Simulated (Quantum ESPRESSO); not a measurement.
# Tuning the work function of Ta(100), part 5 of 8

Aim: how a monolayer of each of several elements shifts the work function of Ta(100).

Quantum ESPRESSO 7.5; plane-wave DFT, PBE, GBRV ultrasoft pseudopotentials.

So far. Step 7 (SCF with pw.x, F overlayer): Inside the slab this potential holds the local part of the pseudopotentials, which can be repulsive at the nuclei; only its value in the vacuum has a meaning of its own. Step 8 (Projections on atomic orbitals, F overlayer): The atomic orbitals miss 0.1 % of the occupied states; for empty states the projections can miss much more.

**9. Relaxing the ions, Br overlayer**

System of this step: Ta(100), 5 layers, one monolayer of Br on hollow sites. The cell holds 6 atoms: 5 Ta and 1 Br. Its edges and angles: a = 3.310 Å, b = 3.310 Å, c = 25.620 Å, α = 90.0°, β = 90.0°, γ = 90.0°. It derives from Ta. Vacuum lies along c.

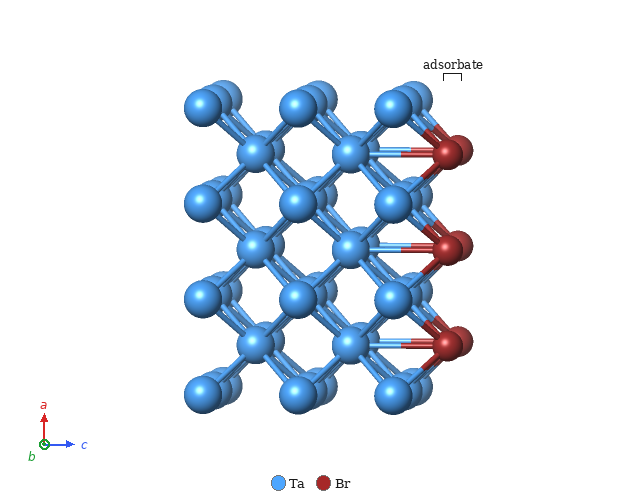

The cell of this step (tantalum blue, bromine red). 3×2×1 cells are drawn. Some periodic images of atoms are drawn too.

Contents of Br.relax.in:

```
&control
  prefix = 'Br.relax'
  outdir = './out'
  pseudo_dir = './pseudo'
  nstep = 40
  forc_conv_thr = 0.001
  calculation = 'relax'
/
&system
  ibrav = 0
  nat = 6
  ntyp = 2
  ecutwfc = 40
  ecutrho = 200
  occupations = 'smearing'
  smearing = 'mv'
  degauss = 0.02
/
&electrons
  conv_thr = 1e-07
  mixing_beta = 0.4
  electron_maxstep = 120
  mixing_mode = 'local-TF'
/
&ions
/
ATOMIC_SPECIES
  Ta  180.9479  ta_pbe_v1.uspp.F.UPF
  Br  79.9040  br_pbe_v1.4.uspp.F.UPF
CELL_PARAMETERS angstrom
  3.31000000000000 0.00000000000000 0.00000000000000
  0.00000000000000 3.31000000000000 0.00000000000000
  0.00000000000000 0.00000000000000 25.62000000000000
ATOMIC_POSITIONS crystal
  Ta  0.000000000000 0.000000000000 0.323965651835 0 0 0
  Ta  0.500000000000 0.500000000000 0.388563622170 0 0 0
  Ta  0.000000000000 0.000000000000 0.453161592506 0 0 0
  Ta  0.500000000000 0.500000000000 0.517759562842
  Ta  0.000000000000 0.000000000000 0.582357533177
  Br  0.500000000000 0.500000000000 0.649191794817
K_POINTS automatic
  8 8 1 0 0 0
```

Command:

```sh
OMP_NUM_THREADS=1 mpirun -n 4 pw.x -nk 4 -in Br.relax.in > Br.relax.out
```

Log:

```text
[banner, memory and clock lines left out]
Program PWSCF v.7.5 starts
[...]
Message from routine setup:
[...]
number of electrons       =        72.00
     number of Kohn-Sham states=           43
     kinetic-energy cutoff     =      40.0000  Ry
     charge density cutoff     =     200.0000  Ry
[...]
number of k points=    15  Marzari-Vanderbilt smearing, width (Ry)=  0.0200
[...]
Dense  grid:    90381 G-vectors     FFT dimensions: (  30,  30, 225)
[...]
negative rho (up, down):  4.732E-01 0.000E+00
     Starting wfcs are   69 randomized atomic wfcs
[...]
negative rho (up, down):  4.774E-01 0.000E+00
[...]
estimated scf accuracy    <       5.44939564 Ry
[...]
negative rho (up, down):  4.895E-01 0.000E+00
[...]
estimated scf accuracy    <       3.06668784 Ry
[...]
negative rho (up, down):  4.876E-01 0.000E+00
[...]
estimated scf accuracy    <       2.95724730 Ry
[...]
negative rho (up, down):  4.859E-01 0.000E+00
[...]
estimated scf accuracy    <       0.64479376 Ry
[...]
negative rho (up, down):  4.923E-01 0.000E+00
[...]
estimated scf accuracy    <       2.30945554 Ry
[...]
negative rho (up, down):  4.923E-01 0.000E+00
[...]
estimated scf accuracy    <       0.86913393 Ry
[...]
negative rho (up, down):  4.913E-01 0.000E+00
[...]
estimated scf accuracy    <       0.61020664 Ry
[...]
negative rho (up, down):  4.919E-01 0.000E+00
[...]
estimated scf accuracy    <       0.06500437 Ry
[...]
negative rho (up, down):  4.911E-01 0.000E+00
[...]
estimated scf accuracy    <       0.05481845 Ry
[...]
negative rho (up, down):  4.906E-01 0.000E+00
[...]
estimated scf accuracy    <       0.02517424 Ry
[...]
negative rho (up, down):  4.905E-01 0.000E+00
[...]
estimated scf accuracy    <       0.01100369 Ry
[...]
negative rho (up, down):  4.906E-01 0.000E+00
[...]
estimated scf accuracy    <       0.01833541 Ry
[...]
negative rho (up, down):  4.906E-01 0.000E+00
[...]
estimated scf accuracy    <       0.03726234 Ry
[...]
negative rho (up, down):  4.942E-01 0.000E+00
[...]
estimated scf accuracy    <       0.01581990 Ry
[...]
negative rho (up, down):  4.952E-01 0.000E+00
[...]
estimated scf accuracy    <       0.00141111 Ry
[...]
negative rho (up, down):  4.932E-01 0.000E+00
[...]
estimated scf accuracy    <       0.00027120 Ry
[...]
negative rho (up, down):  4.920E-01 0.000E+00
[...]
estimated scf accuracy    <       0.00037027 Ry
[...]
negative rho (up, down):  4.919E-01 0.000E+00
[...]
estimated scf accuracy    <       0.00003962 Ry
[...]
negative rho (up, down):  4.918E-01 0.000E+00
[...]
estimated scf accuracy    <       0.00002256 Ry
[...]
negative rho (up, down):  4.918E-01 0.000E+00
[...]
estimated scf accuracy    <       0.00000242 Ry
[...]
negative rho (up, down):  4.918E-01 0.000E+00
[...]
estimated scf accuracy    <       0.00000054 Ry
[...]
negative rho (up, down):  4.918E-01 0.000E+00
[...]
estimated scf accuracy    <       0.00000027 Ry
[...]
negative rho (up, down):  4.918E-01 0.000E+00
[...]
estimated scf accuracy    <       0.00000014 Ry
[...]
negative rho (up, down):  4.918E-01 0.000E+00
[...]
the Fermi energy is     4.6219 ev
!    total energy              =    -756.10830464 Ry
     estimated scf accuracy    <       0.00000004 Ry
     smearing contrib. (-TS)   =      -0.00361046 Ry
     internal energy E=F+TS    =    -756.10469417 Ry
[...]
one-electron contribution =   -5489.28174910 Ry
     hartree contribution      =    2745.26836582 Ry
     xc contribution           =    -237.10796098 Ry
     ewald contribution        =    2225.01665008 Ry
     convergence has been achieved in  24 iterations
     negative rho (up, down):  4.918E-01 0.000E+00
[...]
Total force =     0.031296     Total SCF correction =     0.000294
[...]
negative rho (up, down):  4.914E-01 0.000E+00
[...]
negative rho (up, down):  4.915E-01 0.000E+00
[...]
estimated scf accuracy    <       0.00190438 Ry
[...]
negative rho (up, down):  4.916E-01 0.000E+00
[...]
estimated scf accuracy    <       0.00037485 Ry
[...]
negative rho (up, down):  4.917E-01 0.000E+00
[...]
estimated scf accuracy    <       0.00003695 Ry
[...]
negative rho (up, down):  4.918E-01 0.000E+00
[...]
estimated scf accuracy    <       0.00002100 Ry
[...]
negative rho (up, down):  4.918E-01 0.000E+00
[...]
estimated scf accuracy    <       0.00000325 Ry
[...]
negative rho (up, down):  4.918E-01 0.000E+00
[...]
estimated scf accuracy    <       0.00000136 Ry
[...]
negative rho (up, down):  4.918E-01 0.000E+00
[...]
estimated scf accuracy    <       0.00000051 Ry
[...]
negative rho (up, down):  4.917E-01 0.000E+00
[...]
estimated scf accuracy    <       0.00000012 Ry
[...]
negative rho (up, down):  4.917E-01 0.000E+00
[...]
the Fermi energy is     4.6032 ev
!    total energy              =    -756.10920418 Ry
     estimated scf accuracy    <       0.00000005 Ry
     smearing contrib. (-TS)   =      -0.00349811 Ry
     internal energy E=F+TS    =    -756.10570607 Ry
[...]
one-electron contribution =   -5493.07886888 Ry
     hartree contribution      =    2747.14267747 Ry
     xc contribution           =    -237.11180555 Ry
     ewald contribution        =    2226.94229089 Ry
     convergence has been achieved in   9 iterations
     negative rho (up, down):  4.917E-01 0.000E+00
[...]
Total force =     0.026268     Total SCF correction =     0.000490
[...]
WARNING: bfgs curvature condition failed, Theta= 0.955
[...]
negative rho (up, down):  4.898E-01 0.000E+00
[...]
negative rho (up, down):  4.899E-01 0.000E+00
[...]
estimated scf accuracy    <       0.00240809 Ry
[...]
negative rho (up, down):  4.900E-01 0.000E+00
[...]
estimated scf accuracy    <       0.00047622 Ry
[...]
negative rho (up, down):  4.901E-01 0.000E+00
[...]
estimated scf accuracy    <       0.00005454 Ry
[...]
negative rho (up, down):  4.902E-01 0.000E+00
[...]
estimated scf accuracy    <       0.00002930 Ry
[...]
negative rho (up, down):  4.902E-01 0.000E+00
[...]
estimated scf accuracy    <       0.00000251 Ry
[...]
negative rho (up, down):  4.902E-01 0.000E+00
[...]
estimated scf accuracy    <       0.00000124 Ry
[...]
negative rho (up, down):  4.902E-01 0.000E+00
[...]
estimated scf accuracy    <       0.00000046 Ry
[...]
negative rho (up, down):  4.882E-01 0.000E+00
[...]
estimated scf accuracy    <       0.00200597 Ry
[...]
negative rho (up, down):  4.884E-01 0.000E+00
[...]
estimated scf accuracy    <       0.00029274 Ry
[...]
negative rho (up, down):  4.886E-01 0.000E+00
[...]
estimated scf accuracy    <       0.00014309 Ry
[...]
negative rho (up, down):  4.886E-01 0.000E+00
[...]
estimated scf accuracy    <       0.00001606 Ry
[...]
negative rho (up, down):  4.885E-01 0.000E+00
[...]
estimated scf accuracy    <       0.00000352 Ry
[...]
negative rho (up, down):  4.885E-01 0.000E+00
[...]
estimated scf accuracy    <       0.00000128 Ry
[...]
negative rho (up, down):  4.885E-01 0.000E+00
[...]
estimated scf accuracy    <       0.00000041 Ry
[...]
negative rho (up, down):  4.885E-01 0.000E+00
[...]
estimated scf accuracy    <       0.00000070 Ry
[...]
negative rho (up, down):  4.884E-01 0.000E+00
[...]
estimated scf accuracy    <       0.00000012 Ry
[...]
negative rho (up, down):  4.884E-01 0.000E+00
[...]
estimated scf accuracy    <       0.00000008 Ry
[...]
negative rho (up, down):  4.884E-01 0.000E+00
[...]
estimated scf accuracy    <       0.00000002 Ry
[...]
negative rho (up, down):  4.884E-01 0.000E+00
[...]
estimated scf accuracy    <       0.00000001 Ry
[...]
negative rho (up, down):  4.884E-01 0.000E+00
[...]
the Fermi energy is     4.4848 ev
!    total energy              =    -756.11114732 Ry
     estimated scf accuracy    <          4.0E-09 Ry
     smearing contrib. (-TS)   =      -0.00289160 Ry
     internal energy E=F+TS    =    -756.10825572 Ry
[...]
one-electron contribution =   -5513.89245279 Ry
     hartree contribution      =    2757.43227505 Ry
     xc contribution           =    -237.13250089 Ry
     ewald contribution        =    2237.48442290 Ry
     convergence has been achieved in  14 iterations
     negative rho (up, down):  4.884E-01 0.000E+00
[...]
Total force =     0.006519     Total SCF correction =     0.000119
[...]
negative rho (up, down):  4.883E-01 0.000E+00
[...]
negative rho (up, down):  4.883E-01 0.000E+00
[...]
estimated scf accuracy    <       0.00015652 Ry
[...]
negative rho (up, down):  4.883E-01 0.000E+00
[...]
estimated scf accuracy    <       0.00001732 Ry
[...]
negative rho (up, down):  4.883E-01 0.000E+00
[...]
estimated scf accuracy    <       0.00000042 Ry
[...]
negative rho (up, down):  4.883E-01 0.000E+00
[...]
estimated scf accuracy    <       0.00000021 Ry
[...]
negative rho (up, down):  4.883E-01 0.000E+00
[...]
estimated scf accuracy    <       0.00000009 Ry
[...]
negative rho (up, down):  4.883E-01 0.000E+00
[...]
estimated scf accuracy    <       0.00000002 Ry
[...]
negative rho (up, down):  4.883E-01 0.000E+00
[...]
estimated scf accuracy    <          8.8E-09 Ry
[...]
negative rho (up, down):  4.883E-01 0.000E+00
[...]
estimated scf accuracy    <          8.9E-09 Ry
[...]
negative rho (up, down):  4.883E-01 0.000E+00
[...]
estimated scf accuracy    <          3.5E-09 Ry
[...]
negative rho (up, down):  4.883E-01 0.000E+00
[...]
the Fermi energy is     4.4860 ev
!    total energy              =    -756.11118212 Ry
     estimated scf accuracy    <          2.6E-09 Ry
     smearing contrib. (-TS)   =      -0.00290395 Ry
     internal energy E=F+TS    =    -756.10827817 Ry
[...]
one-electron contribution =   -5514.31508313 Ry
     hartree contribution      =    2757.64585769 Ry
     xc contribution           =    -237.13209410 Ry
     ewald contribution        =    2237.69304138 Ry
     convergence has been achieved in  10 iterations
     negative rho (up, down):  4.883E-01 0.000E+00
[...]
Total force =     0.005096     Total SCF correction =     0.000247
[...]
negative rho (up, down):  4.886E-01 0.000E+00
[...]
negative rho (up, down):  4.886E-01 0.000E+00
[...]
estimated scf accuracy    <       0.00007352 Ry
[...]
negative rho (up, down):  4.886E-01 0.000E+00
[...]
estimated scf accuracy    <       0.00000864 Ry
[...]
negative rho (up, down):  4.886E-01 0.000E+00
[...]
estimated scf accuracy    <       0.00000143 Ry
[...]
negative rho (up, down):  4.886E-01 0.000E+00
[...]
estimated scf accuracy    <       0.00000045 Ry
[...]
negative rho (up, down):  4.886E-01 0.000E+00
[...]
estimated scf accuracy    <       0.00000008 Ry
[...]
negative rho (up, down):  4.886E-01 0.000E+00
[...]
estimated scf accuracy    <       0.00000005 Ry
[...]
negative rho (up, down):  4.886E-01 0.000E+00
[...]
estimated scf accuracy    <       0.00000002 Ry
[...]
negative rho (up, down):  4.886E-01 0.000E+00
[...]
estimated scf accuracy    <       0.00000001 Ry
[...]
negative rho (up, down):  4.886E-01 0.000E+00
[...]
estimated scf accuracy    <       0.00000002 Ry
[...]
negative rho (up, down):  4.886E-01 0.000E+00
[...]
estimated scf accuracy    <          4.9E-09 Ry
[...]
negative rho (up, down):  4.886E-01 0.000E+00
[...]
estimated scf accuracy    <          4.7E-09 Ry
[...]
negative rho (up, down):  4.886E-01 0.000E+00
[...]
estimated scf accuracy    <          4.2E-09 Ry
[...]
negative rho (up, down):  4.886E-01 0.000E+00
[...]
the Fermi energy is     4.4847 ev
!    total energy              =    -756.11121161 Ry
     estimated scf accuracy    <          5.8E-10 Ry
     smearing contrib. (-TS)   =      -0.00290226 Ry
     internal energy E=F+TS    =    -756.10830935 Ry
[...]
one-electron contribution =   -5515.43536279 Ry
     hartree contribution      =    2758.20314808 Ry
     xc contribution           =    -237.13228690 Ry
     ewald contribution        =    2238.25619226 Ry
     convergence has been achieved in  13 iterations
     negative rho (up, down):  4.886E-01 0.000E+00
[...]
Total force =     0.003823     Total SCF correction =     0.000068
[...]
negative rho (up, down):  4.891E-01 0.000E+00
[...]
negative rho (up, down):  4.891E-01 0.000E+00
[...]
estimated scf accuracy    <       0.00016268 Ry
[...]
negative rho (up, down):  4.891E-01 0.000E+00
[...]
estimated scf accuracy    <       0.00002139 Ry
[...]
negative rho (up, down):  4.891E-01 0.000E+00
[...]
estimated scf accuracy    <       0.00000385 Ry
[...]
negative rho (up, down):  4.892E-01 0.000E+00
[...]
estimated scf accuracy    <       0.00000098 Ry
[...]
negative rho (up, down):  4.892E-01 0.000E+00
[...]
estimated scf accuracy    <       0.00000038 Ry
[...]
negative rho (up, down):  4.892E-01 0.000E+00
[...]
estimated scf accuracy    <       0.00000022 Ry
[...]
negative rho (up, down):  4.892E-01 0.000E+00
[...]
estimated scf accuracy    <       0.00000005 Ry
[...]
negative rho (up, down):  4.892E-01 0.000E+00
[...]
estimated scf accuracy    <       0.00000004 Ry
[...]
negative rho (up, down):  4.892E-01 0.000E+00
[...]
estimated scf accuracy    <       0.00000001 Ry
[...]
negative rho (up, down):  4.892E-01 0.000E+00
[...]
estimated scf accuracy    <          7.2E-09 Ry
[...]
negative rho (up, down):  4.892E-01 0.000E+00
[...]
estimated scf accuracy    <          2.5E-09 Ry
[...]
negative rho (up, down):  4.892E-01 0.000E+00
[...]
the Fermi energy is     4.4820 ev
!    total energy              =    -756.11124135 Ry
     estimated scf accuracy    <          6.2E-10 Ry
     smearing contrib. (-TS)   =      -0.00289447 Ry
     internal energy E=F+TS    =    -756.10834688 Ry
[...]
one-electron contribution =   -5517.45423481 Ry
     hartree contribution      =    2759.20834300 Ry
     xc contribution           =    -237.13295741 Ry
     ewald contribution        =    2239.27050234 Ry
     convergence has been achieved in  12 iterations
     negative rho (up, down):  4.892E-01 0.000E+00
[...]
Total force =     0.002149     To
```

Wall time 8.2 min (4 MPI ranks of Intel Xeon Platinum 8559C (Emerald Rapids), shared host); peak memory 1.1 GiB.

Relaxation path:

| step | energy less that of the first step (eV) | largest force (eV/Å) |
| --- | --- | --- |
| 1 | 0.0000 | 0.7200 |
| 2 | -0.0122 | 0.6127 |
| 3 | -0.0230 | 0.4842 |
| 4 | -0.0339 | 0.2762 |
| 5 | -0.0387 | 0.1666 |
| 6 | -0.0392 | 0.1301 |
| 7 | -0.0396 | 0.0959 |
| 8 | -0.0400 | 0.0471 |
| 9 | -0.0401 | 0.0332 |
| 10 | -0.0402 | 0.0334 |
| 11 | -0.0402 | 0.0327 |
| 12 | -0.0403 | 0.0313 |
| 13 | -0.0403 | 0.0289 |
| 14 | -0.0404 | 0.0250 |

The atoms that moved most (Å):

```
atom     dx     dy      dz  length
 Ta5  0.000  0.000  -0.096   0.096
 Br6  0.000  0.000   0.026   0.026
 Ta4  0.000  0.000  -0.007   0.007
```

The relaxation lowers the energy by 7 meV an atom. On the free atoms the largest force ends at 0.025 eV/Å.

Read from the output:

```
free energy  : -10287.4180 eV
Fermi energy : 4.482 eV
```

[end of part 5 of 8]

[Logs are printed without paths, hosts, clocks, repeated set-up lines and the standing remarks that a program may print on its own settings, such as how far it seeks lower states.]

[Hosts, paths, dates, database ids (printed as entryN), source tags and the programs' standing remarks are cut or masked in the printed files.]

[Maps of the electrostatic potential energy from the unnamed code leave out the sawtooth potential of an applied field or a dipole correction, so their vacuum need not be flat; planar profiles and work functions include it.]
